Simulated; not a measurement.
# Minibands of GaN/AlN superlattices

Wanted: band edges and complex bands along the stacking of GaN/AlN. The crystals are GaN zinc blende(111) and AlN zinc blende(111), on a common net of side 3.111 Å (-3.3 % and +0.0 % against typed lattice constants near PBE's). Layer spacings come from each crystal relaxed along the normal on that net, and the joins take the mean spacing. The stacks are then relaxed. The first steps treat the bulk crystals alone. LDA has lattice constants of its own, so the true strain differs.

Calculated with an electronic-structure code; LDA DFT, plane waves, PAW files, in the first sound run; inputs show where later runs differ.

### 1. The structure

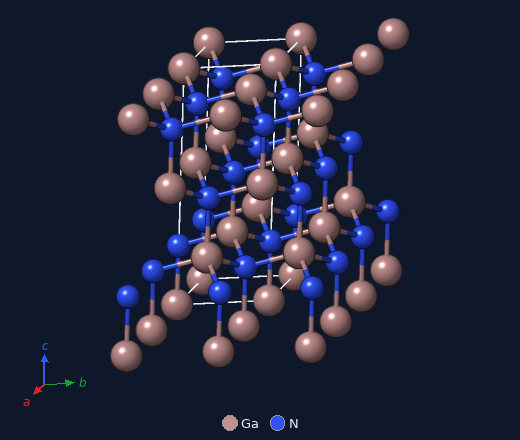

The cell as given, slightly off an axis (gallium pink, nitrogen blue). 3×2×1 cells are drawn. Bonds to atoms that aren't drawn are left out. Some periodic images of atoms are drawn too.

### 2. Relaxing along the normal, strain -0.0331, crystal GaN zinc blende(111)

The crystal is held to the common net and relaxed along the normal.

Contents of input.yaml:

```yaml
crystal:
  lattice:
    - [3.111, 0.0, 0.0]
    - [-1.5555, 2.6942050312, 0.0]
    - [0.0, 0.0, 8.0631591837]
  atoms:
    - { symbol: Ga, position: [0.0, 0.0, 0.0] }
    - { symbol: "N", position: [0.0, 0.0, 0.25] }
    - { symbol: Ga, position: [0.3333333333, 0.6666666667, 0.3333333333] }
    - { symbol: "N", position: [0.3333333333, 0.6666666667, 0.5833333333] }
    - { symbol: Ga, position: [0.6666666667, 0.3333333333, 0.6666666667] }
    - { symbol: "N", position: [0.6666666667, 0.3333333333, 0.9166666667] }
kpoints:
  mp_grid: { grid: [8, 8, 4] }
scf:
  occupations: { method: fixed }
  max_iter: 120
hamiltonian:
  xc: lda
output: {}
relax:
  f_tol: 0.01
  max_steps: 40
  cell: { fix: [a, b, angles] }
```

On the command line:

```console
$ dft run input.yaml --threads 4 --pin off --max-ram 8192MiB --backend cpu --events-out ev --progress --plain --runs-dir out
```

Numbers of over 12 decimals in the logs are rounded to 6 here.

The program printed:

```text
Engine: dft, aarch64-unknown-linux-gnu
Pseudopotentials: kind: paw
Pseudopotential: Ga, paw, valence charge 13, recommended cutoff 420 eV (normal), Ga.paw
Pseudopotential: N, paw, valence charge 5, recommended cutoff 420 eV (normal), N.paw
Functional definition: SPW92
  exchange = slater_x
  correlation = pw_c
Crystal: 6 atoms, lattice volume = 67.583 Å³
Basis set: ecut = 420 eV, 1335 PW (Γ)
Bands: 33, of which v1, the nominal top of the filled ones, is band 27 counted from 1 (26 counted from 0)
Symmetry: 18 space group operations
Space group: R3m (ITA 160), of the structure as read, at distance tolerance 4.1e-5 Å
k-points: 35 of 256 (time reversal used)
Non-local potential: Ga, projectors of the file, l = 0: 2, l = 1: 2, l = 2: 3, l = 3: 1
Non-local potential: N, projectors of the file, l = 0: 2, l = 1: 2, l = 2: 1
PAW form: soft (Blöchl's): semilocal exchange-correlation on the pseudo side does not see the compensation charge
PAW frozen core: Ga, regenerated for the run's functional, and the local potential with it (the file was generated under x = pbe(κ = 0.804, μ = 0.219515), c = pbe(β = 0.066725))
PAW frozen core: N, regenerated for the run's functional, and the local potential with it (the file was generated under x = pbe(κ = 0.804, μ = 0.219515), c = pbe(β = 0.066725))
PAW one-centre angular grid: Ga, 590 points (default); XC on 64 Gauss nodes
PAW one-centre angular grid: N, 110 points (default); XC on 64 Gauss nodes
Initial density: superposition of atomic densities (neutral atoms: chi_scale 0, normalization atom), corrected by the library's trained network
Initial wavefunctions: pseudopotential atomic-orbital guess
Functional: x = slater, c = lda
SCF iter   1: F=—  HF=-12246.099127 eV  |F-HF|=—  |Δ(HF+E_count)|=         —  Δρ=1.31e-2  dr2=1.09e-1  ethr=1.77e-3  ⟨swp⟩=5.0  Hψ=3792  notcnv=0  defer=133
preconditioner: auto → Resta (q_TF=auto, 2.628 Å⁻¹)  ε∞=5.0  [insulator: Δε(μ)=1.559 eV  Ē_g=16.516 eV  n_scr=24 (ndim 8)  ℏωp=33.2 eV  f_vac=0.000  ε∞_Penn≈5.0]
SCF iter   2: F=—  HF=-12246.068214 eV  |F-HF|=—  |Δ(HF+E_count)|=   3.09e-2  Δρ=3.59e-3  dr2=4.90e-3  ethr=2.02e-4  ⟨swp⟩=2.1  Hψ=1767  notcnv=0  defer=134
SCF iter   3: F=—  HF=-12246.066810 eV  |F-HF|=—  |Δ(HF+E_count)|=   1.40e-3  Δρ=1.59e-3  dr2=8.38e-4  ethr=9.08e-6  ⟨swp⟩=2.1  Hψ=1356  notcnv=0  defer=100
automatic band count: iteration 3 solves 32 bands in place of 33: the levels show a gap, and the empty bands left out lie too high to hold charge; the band table lists the bands solved (type scf.n_extra_bands for more)
SCF iter   4: F=—  HF=-12246.066509 eV  |F-HF|=—  |Δ(HF+E_count)|=   3.01e-4  Δρ=1.25e-4  dr2=6.65e-6  ethr=1.55e-6  ⟨swp⟩=2.4  Hψ=1706  notcnv=0  defer=95
SCF iter   5: F=—  HF=-12246.066511 eV  |F-HF|=—  |Δ(HF+E_count)|=   2.25e-6  Δρ=3.58e-5  dr2=6.06e-7  ethr=1.23e-8  ⟨swp⟩=2.0  Hψ=1785  notcnv=0  defer=14
SCF iter   6: F=—  HF=-12246.066511 eV  |F-HF|=—  |Δ(HF+E_count)|=   4.16e-7  Δρ=1.33e-5  dr2=9.54e-8  ethr=1.85e-10  ⟨swp⟩=4.9  Hψ=4501  notcnv=0
SCF iter   7: F=-12246.066511 eV  HF=-12246.066511 eV  |F-HF|=1.06e-8  |Δ(HF+E_count)|=   4.29e-8  Δρ=5.45e-6  dr2=1.77e-8  ethr=1.77e-10  ⟨swp⟩=4.0  Hψ=4012  notcnv=0
SCF 1 converged in 7 iterations: F = -12246.066511 eV  dr2 = 1.77e-8
  greatest PAW one-centre occupation: 0.996 electrons in one spin orbital (limit 2), on the Ga atom at site 4 (counted from 0), in its partial waves of l = 2
relax step   1: F+E_penalty+E_count = -12246.06651083 eV  Δ(F+E_penalty+E_count) = +0.000e0 eV  max|allowed force component| = 3.873e-1 eV/Å  Δτ_max = 0.0000 Å  P = -2.758 GPa  Ω = 67.583 Å³  fix = [a, b, alpha, beta, gamma]  reactions: a +4.191, b +4.191 GPa  (7 SCF iters, dr2 threshold 1.00e-7 eV, accepted)
Crystal: 6 atoms, lattice volume = 65.675 Å³
Basis set: ecut = 420 eV, 1275 PW (Γ)
Initial density: handed on by an earlier stage of this run
Initial wavefunctions: those handed on with the density
iter 1 solved again at ethr=4.92e-5 eV; its pass at ethr=3.10e-3 eV (dr2=2.65e-2 eV) is discarded
SCF iter   1: F=—  HF=-12246.206217 eV  |F-HF|=—  |Δ(HF+E_count)|=         —  Δρ=6.57e-3  dr2=2.68e-2  ethr=4.92e-5  ⟨swp⟩=1.1  Hψ=5602  notcnv=0  defer=57
automatic band count: iteration 1 solves 31 bands in place of 33: the levels show a gap, and the empty bands left out lie too high to hold charge; the band table lists the bands solved (type scf.n_extra_bands for more)
preconditioner: auto → Resta (q_TF=auto, 2.641 Å⁻¹)  ε∞=5.4  [insulator: Δε(μ)=2.008 eV  Ē_g=16.019 eV  n_scr=24 (ndim 8)  ℏωp=33.7 eV  f_vac=0.000  ε∞_Penn≈5.4]
SCF iter   2: F=—  HF=-12246.198391 eV  |F-HF|=—  |Δ(HF+E_count)|=   7.83e-3  Δρ=2.08e-3  dr2=1.92e-3  ethr=4.92e-5  ⟨swp⟩=2.0  Hψ=1474  notcnv=0  defer=66
SCF iter   3: F=—  HF=-12246.197878 eV  |F-HF|=—  |Δ(HF+E_count)|=   5.13e-4  Δρ=9.82e-4  dr2=4.50e-4  ethr=3.56e-6  ⟨swp⟩=2.3  Hψ=1779  notcnv=0  defer=66
SCF iter   4: F=—  HF=-12246.197757 eV  |F-HF|=—  |Δ(HF+E_count)|=   1.21e-4  Δρ=1.63e-4  dr2=1.40e-5  ethr=8.33e-7  ⟨swp⟩=2.7  Hψ=2067  notcnv=0  defer=37
SCF iter   5: F=—  HF=-12246.197750 eV  |F-HF|=—  |Δ(HF+E_count)|=   7.03e-6  Δρ=8.60e-5  dr2=2.71e-6  ethr=2.60e-8  ⟨swp⟩=2.0  Hψ=2023  notcnv=0  defer=27
SCF iter   6: F=-12246.197749 eV  HF=-12246.197749 eV  |F-HF|=7.57e-10  |Δ(HF+E_count)|=   6.90e-7  Δρ=2.41e-5  dr2=2.23e-7  ethr=1.11e-9  ⟨swp⟩=4.6  Hψ=4212  notcnv=0
SCF 2 converged in 6 iterations: F = -12246.197749 eV  dr2 = 2.23e-7
relax step   2: F+E_penalty+E_count = -12246.19774884 eV  Δ(F+E_penalty+E_count) = -1.312e-1 eV  max|allowed force component| = 3.829e-1 eV/Å  Δτ_max = 0.0050 Å  P = +2.548 GPa  Ω = 65.675 Å³  energy of the carried Pulay correction = +7.828e-3 eV  fix = [a, b, alpha, beta, gamma]  reactions: a +6.653, b +6.653 GPa  (6 SCF iters, dr2 threshold 6.00e-7 eV, accepted)
Crystal: 6 atoms, lattice volume = 64.862 Å³
Basis set: ecut = 420 eV, 1249 PW (Γ)
iter 1 solved again at ethr=9.74e-6 eV; its pass at ethr=3.10e-3 eV (dr2=5.26e-3 eV) is discarded
SCF iter   1: F=—  HF=-12246.225013 eV  |F-HF|=—  |Δ(HF+E_count)|=         —  Δρ=2.98e-3  dr2=5.63e-3  ethr=9.74e-6  ⟨swp⟩=2.3  Hψ=5526  notcnv=0  defer=64
automatic band count: iteration 1 solves 31 bands in place of 33: the levels show a gap, and the empty bands left out lie too high to hold charge; the band table lists the bands solved (type scf.n_extra_bands for more)
preconditioner: auto → Resta (q_TF=auto, 2.646 Å⁻¹)  ε∞=5.4  [insulator: Δε(μ)=2.086 eV  Ē_g=16.101 eV  n_scr=24 (ndim 8)  ℏωp=33.9 eV  f_vac=0.000  ε∞_Penn≈5.4]
SCF iter   2: F=—  HF=-12246.223232 eV  |F-HF|=—  |Δ(HF+E_count)|=   1.78e-3  Δρ=1.03e-3  dr2=5.80e-4  ethr=9.74e-6  ⟨swp⟩=2.0  Hψ=1474  notcnv=0  defer=66
SCF iter   3: F=—  HF=-12246.223050 eV  |F-HF|=—  |Δ(HF+E_count)|=   1.82e-4  Δρ=4.22e-4  dr2=9.15e-5  ethr=1.07e-6  ⟨swp⟩=2.3  Hψ=2022  notcnv=0  defer=61
SCF iter   4: F=—  HF=-12246.223029 eV  |F-HF|=—  |Δ(HF+E_count)|=   2.14e-5  Δρ=9.59e-5  dr2=5.27e-6  ethr=1.69e-7  ⟨swp⟩=2.0  Hψ=1962  notcnv=0  defer=67
SCF iter   5: F=—  HF=-12246.223026 eV  |F-HF|=—  |Δ(HF+E_count)|=   2.58e-6  Δρ=4.62e-5  dr2=9.38e-7  ethr=1.11e-9  ⟨swp⟩=5.1  Hψ=5011  notcnv=0
SCF iter   6: F=-12246.223026 eV  HF=-12246.223026 eV  |F-HF|=2.06e-8  |Δ(HF+E_count)|=   4.38e-7  Δρ=1.58e-5  dr2=1.23e-7  ethr=1.11e-9  ⟨swp⟩=4.6  Hψ=4161  notcnv=0
SCF 3 converged in 6 iterations: F = -12246.223026 eV  dr2 = 1.23e-7
relax step   3: F+E_penalty+E_count = -12246.22302582 eV  Δ(F+E_penalty+E_count) = -2.528e-2 eV  max|allowed force component| = 1.570e-1 eV/Å  Δτ_max = 0.0056 Å  P = +4.996 GPa  Ω = 64.862 Å³  energy of the carried Pulay correction = +1.123e-2 eV  fix = [a, b, alpha, beta, gamma]  reactions: a +7.120, b +7.120 GPa  (6 SCF iters, dr2 threshold 6.00e-7 eV, accepted)
[...]
relax step   4: F+E_penalty+E_count = -12246.22602591 eV  Δ(F+E_penalty+E_count) = -3.000e-3 eV  max|allowed force component| = 2.040e-3 eV/Å  Δτ_max = 0.0075 Å  P = +4.101 GPa  Ω = 65.100 Å³  energy of the carried Pulay correction = +1.023e-2 eV  fix = [a, b, alpha, beta, gamma]  reactions: a +6.161, b +6.161 GPa  (5 SCF iters, dr2 threshold 6.00e-7 eV, accepted)
[...]
relax step   5: F+E_penalty+E_count = -12246.21847169 eV  Δ(F+E_penalty+E_count) = +7.554e-3 eV  max|allowed force component| = 3.138e-3 eV/Å  Δτ_max = 0.0000 Å  P = +3.940 GPa  Ω = 65.100 Å³  fix = [a, b, alpha, beta, gamma]  reactions: a +6.069, b +6.069 GPa  stress off target by 3.17e-1 GPa on what of the cell is left free  SCF on the basis re-selected at this cell (its energy is not comparable with the rows above)  (6 SCF iters)
[...]
relax step   6: F+E_penalty+E_count = -12246.21869612 eV  Δ(F+E_penalty+E_count) = -2.244e-4 eV  max|allowed force component| = 2.517e-5 eV/Å  Δτ_max = 0.0001 Å  P = +4.089 GPa  Ω = 65.057 Å³  energy of the carried Pulay correction = +1.828e-4 eV  fix = [a, b, alpha, beta, gamma]  reactions: a +6.132, b +6.132 GPa  (4 SCF iters, dr2 threshold 2.52e-7 eV, accepted)
iter 1 solved again at ethr=1.67e-8 eV; its pass at ethr=3.10e-3 eV (dr2=9.00e-6 eV) is discarded
SCF iter   1: F=—  HF=-12246.218599 eV  |F-HF|=—  |Δ(HF+E_count)|=         —  Δρ=5.78e-6  dr2=1.40e-8  ethr=1.67e-8  ⟨swp⟩=3.1  Hψ=7097  notcnv=0  defer=136
preconditioner: auto → Resta (q_TF=auto, 2.645 Å⁻¹)  ε∞=5.0  [insulator: Δε(μ)=2.026 eV  Ē_g=16.835 eV  n_scr=24 (ndim 8)  ℏωp=33.8 eV  f_vac=0.000  ε∞_Penn≈5.0]
SCF iter   2: F=—  HF=-12246.218598 eV  |F-HF|=—  |Δ(HF+E_count)|=   1.13e-6  Δρ=2.70e-6  dr2=3.23e-9  ethr=2.59e-11  ⟨swp⟩=2.1  Hψ=2042  notcnv=0  defer=55
SCF iter   3: F=—  HF=-12246.218598 eV  |F-HF|=—  |Δ(HF+E_count)|=  2.46e-10  Δρ=1.64e-6  dr2=1.31e-9  ethr=5.97e-12  ⟨swp⟩=2.3  Hψ=1911  notcnv=0  defer=55
SCF iter   4: F=—  HF=-12246.218598 eV  |F-HF|=—  |Δ(HF+E_count)|=  1.95e-10  Δρ=3.94e-7  dr2=7.24e-11  ethr=2.42e-12  ⟨swp⟩=2.0  Hψ=2046  notcnv=0  defer=55
SCF iter   5: F=-12246.218598 eV  HF=-12246.218598 eV  |F-HF|=3.64e-12  |Δ(HF+E_count)|=    0.00e0  Δρ=7.06e-8  dr2=2.79e-12  ethr=1.00e-12  ⟨swp⟩=4.0  Hψ=3826  notcnv=0
SCF 7 converged in 5 iterations: F = -12246.218598 eV  dr2 = 2.79e-12
relax step   7: F+E_penalty+E_count = -12246.21859757 eV  Δ(F+E_penalty+E_count) = +9.855e-5 eV  max|allowed force component| = 3.693e-5 eV/Å  Δτ_max = 0.0000 Å  P = +4.087 GPa  Ω = 65.057 Å³  fix = [a, b, alpha, beta, gamma]  reactions: a +6.132, b +6.132 GPa  stress off target by 3.59e-3 GPa on what of the cell is left free  SCF on the basis re-selected at this cell (its energy is not comparable with the rows above)  (5 SCF iters)
basis re-selected at this cell: Δ(F+E_penalty+E_count) = +9.855e-5 eV, ΔP = -0.002 GPa vs the last step (what re-selecting the basis moved, of the pressure what is left beyond the Pulay correction that the steps carried, after the strain that the cell walked since its last selection, with what the two solves' SCF thresholds leave and, on support functions, any second-order correction that the steps lacked; it is no m [...]
SCF converged after 5 iterations
Free energy (F): -12246.218598 eV
Harris-Foulkes:  -12246.218598 eV  (|F-HF|=3.64e-12)
Internal energy: -12246.218598 eV  (E = F + TS)
E sigma→0 (E₀):  -12246.218598 eV
Fermi energy:    10.172387 eV
--- Per-component energies (eV) ---
  E_band       = 0.612910
  E_kinetic    = 746.442279
  E_local      = -5732.058895  (includes V_loc(G=0)·N_el)
  E_nonlocal   = 1433.199525
  E_hartree    = 2640.006786
  E_xc         = -385.695325
  E_vxc        = -405.394237  (∫ρ·V_xc dr)
  E_paw        = -6104.755863  (= ΣΔE_a)
  E_vpaw       = -1321.589250  (= ΣTr[D̂ρ^β])
  E_aug_tail   = 0.000003  (compensation charges beyond the density's cutoff)
  E_ewald      = -4848.782679
  E_core_change = 5.425572  (= ΣΔE_core)
  E_smearing   = -0.000000  (= −TS)
  E_closure    = -0.000000  (closes the sum)
  Σ components = -12246.218598   (vs F -12246.218598, Δ=0.00e0)
--- Forces (eV/Å), atoms counted from 1 ---
  atom   1  Ga    -0.00000000     0.00000000     0.00003764
  atom   2  N      0.00000000    -0.00000000    -0.00003621
  atom   3  Ga     0.00000000     0.00000000     0.00003764
  atom   4  N      0.00000000    -0.00000000    -0.00003621
  atom   5  Ga    -0.00000000     0.00000000     0.00003764
  atom   6  N      0.00000000    -0.00000000    -0.00003621
  max |Σ_I F_I| component: 4.30e-6 eV/Å
--- Stress (GPa, compression-positive) ---
        6.131589      -0.000000      -0.000000
       -0.000000       6.131589      -0.000000
       -0.000000      -0.000000      -0.003595
  P = ⅓ Tr σ = 4.0865 GPa (40.865 kbar)
--- Relaxed structure (5 steps of the walk, 5 accepted, 2 SCFs on fresh bases) ---
  F+E_penalty+E_count = -12246.21859757 eV   max|allowed force component| = 3.693e-5 eV/Å   (the final SCF, on the basis selected at the relaxed cell)
  cell:  # Å, volume = 65.0565 Å³
    - [3.111000, 0, 0]
    - [-1.555500, 2.694205, 0]
    - [0, 0, 7.761758]
  atoms:
    - { symbol: Ga, position: [3.280259622559076e-19, 0, 0.000987241] }
    - { symbol: N, position: [-3.2802596225590756e-19, 0, 0.249013] }
    - { symbol: Ga, position: [0.333333, 0.666667, 0.334321] }
    - { symbol: N, position: [0.333333, 0.666667, 0.582346] }
    - { symbol: Ga, position: [0.666667, 0.333333, 0.667654] }
    - { symbol: N, position: [0.666667, 0.333333, 0.915679] }
```

Wall time 19 s (4 threads of Arm Neoverse N1, shared host); peak memory 0.36 GiB.

Step by step:

```
step  energy less that of the first step (eV)  largest force component (eV/Å)  pressure (GPa)  volume (Å³)
   1                                   0.0000                          0.3873           -2.76        67.58
   2                                  -0.1312                          0.3829            2.55        65.68
   3                                  -0.1565                          0.1570            5.00        64.86
   4                                  -0.1595                          0.0020            4.10        65.10
  5*                                  -0.1520                          0.0031            3.94        65.10
   6                                  -0.1522                          0.0000            4.09        65.06
  7*                                  -0.1521                          0.0000            4.09        65.06
```

Relaxation steps marked * repeat the geometry before them on a plane-wave basis chosen anew for their cell, so energy and pressure can jump there.

Forces are held to the 18 operations that the run works with; a distortion that breaks them can't arise in this run.

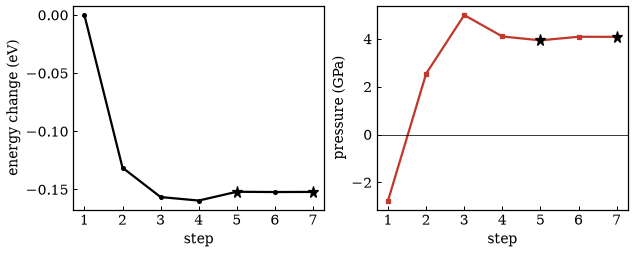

Energy and pressure along the relaxation. Stars mark steps on a basis chosen anew.

| conventional cell, symmetrised | before | after | change |
| --- | --- | --- | --- |
| a (Å) | 3.111 | 3.111 | +0.0 % |
| b (Å) | 3.111 | 3.111 | +0.0 % |
| c (Å) | 8.063 | 7.762 | -3.7 % |
| volume (Å³/atom) | 11.26 | 10.84 | -3.7 % |

The relaxed structure:

```cif
data_structure
_symmetry_space_group_name_H-M 'P 1'
_symmetry_Int_Tables_number 1
_cell_length_a 3.1110
_cell_length_b 3.1110
_cell_length_c 7.7618
_cell_angle_alpha 90.000
_cell_angle_beta 90.000
_cell_angle_gamma 120.000
_cell_volume 65.06
loop_
_atom_site_label
_atom_site_type_symbol
_atom_site_fract_x
_atom_site_fract_y
_atom_site_fract_z
_atom_site_occupancy
Ga1 Ga 0.00000 0.00000 0.00099 1
N2 N 0.00000 0.00000 0.24901 1
Ga3 Ga 0.33333 0.66667 0.33432 1
N4 N 0.33333 0.66667 0.58235 1
Ga5 Ga 0.66667 0.33333 0.66765 1
N6 N 0.66667 0.33333 0.91568 1
```

This step gave:

| Item | Value |
| --- | --- |
| free energy | -12246.2186 eV |
| Fermi energy | 10.17 eV |
| pressure | 4.087 GPa |

The relaxation ends with a largest force component of 3.7e-5 eV/Å.

### 3. Band edges, strain -0.0331, crystal GaN zinc blende(111)

The band edges of this cell are searched, off the mesh as well.

Contents of input.yaml:

```yaml
crystal:
  lattice:
    - [3.111, 0.0, 0.0]
    - [-1.5555, 2.6942050312, 0.0]
    - [0.0, 0.0, 7.7617579297]
  atoms:
    - { symbol: Ga, position: [0.0, 0.0, 0.0009872415] }
    - { symbol: "N", position: [0.0, 0.0, 0.2490127585] }
    - { symbol: Ga, position: [0.3333333333, 0.6666666667, 0.3343205748] }
    - { symbol: "N", position: [0.3333333333, 0.6666666667, 0.5823460918] }
    - { symbol: Ga, position: [0.6666666667, 0.3333333333, 0.6676539082] }
    - { symbol: "N", position: [0.6666666667, 0.3333333333, 0.9156794252] }
kpoints:
  mp_grid: { grid: [12, 12, 4] }
  band_path: { path: [VBM, CBM], npoints: 24 }
scf:
  occupations: { method: fixed }
  max_iter: 120
hamiltonian:
  xc: lda
output:
  eigenvalues: true
checkpoint:
  write: GaN.run
  compress: false
  write_wavefunctions: false
```

The program printed:

```text
[...]
Crystal: 6 atoms, lattice volume = 65.057 Å³
Basis set: ecut = 420 eV, 1249 PW (Γ)
Bands: 33, of which v1, the nominal top of the filled ones, is band 27 counted from 1 (26 counted from 0)
Symmetry: 18 space group operations
[...]
k-points: 69 of 576 (time reversal used)
[...]
SCF iter   1: F=—  HF=-12246.249710 eV  |F-HF|=—  |Δ(HF+E_count)|=         —  Δρ=1.29e-2  dr2=1.00e-1  ethr=1.77e-3  ⟨swp⟩=5.0  Hψ=7504  notcnv=0  defer=253
[...]
SCF iter   7: F=-12246.219094 eV  HF=-12246.219094 eV  |F-HF|=1.70e-8  |Δ(HF+E_count)|=   9.64e-8  Δρ=6.28e-6  dr2=2.20e-8  ethr=1.85e-10  ⟨swp⟩=8.0  Hψ=7886  notcnv=0
SCF 1 converged in 7 iterations: F = -12246.219094 eV  dr2 = 2.20e-8
[...]
NSCF: frozen V_eff on 34 k-points
[...]
SCF converged after 7 iterations
Free energy (F): -12246.219094 eV
[...]
Internal energy: -12246.219094 eV  (E = F + TS)
E sigma→0 (E₀):  -12246.219094 eV
Fermi energy:    10.172038 eV
[...]
--- Band table (eV; the first three rows and the last of 69) ---
  k-point 0: bands = [... 23 lower, 9.3915, 10.0369, 10.1720, 10.1720, 12.1986, 14.9995, 14.9995, 18.8198, ... 2 higher]
  k-point 1: bands = [... 23 lower, 9.6323, 9.6323, 10.0939, 10.0939, 12.8271, 14.5548, 15.1736, 18.8714, ... 2 higher]
  k-point 2: bands = [... 23 lower, 9.8911, 9.8911, 9.8911, 9.8911, 13.7882, 13.7882, 15.2115, 18.9120, ... 2 higher]
  k-point 68: bands = [... 23 lower, 6.1335, 7.5078, 7.5078, 7.5078, 16.5878, 16.5878, 16.5878, 17.8719, ... 2 higher]
```

The job ended after 14 s (4 threads; peak memory 0.39 GiB).

This step gave:

| Property | Result |
| --- | --- |
| free energy | -12246.2191 eV |
| gap on the k-mesh | 2.027 eV |
| gap on path | 2.027 eV, by band count; negative where bands overlap |
| edge places on path | 0, 0 1/A along the path |

Levels at VBM (eV): -5.76, -5.76, -0.78, -0.78, -0.78, -0.78, -0.14, 0.00, 0.00, 2.03, 4.83, 4.83.

The searched edges give 2.03 eV, as on the mesh.

(Part 1 of 4 ends here.)

[Logs are printed without paths, hosts, clocks, repeated set-up lines and the standing remarks that a program may print on its own settings, such as how far it seeks lower states.]

[Hosts, paths, dates, database ids (printed as entryN), source tags and the programs' standing remarks are cut or masked in the printed files.]
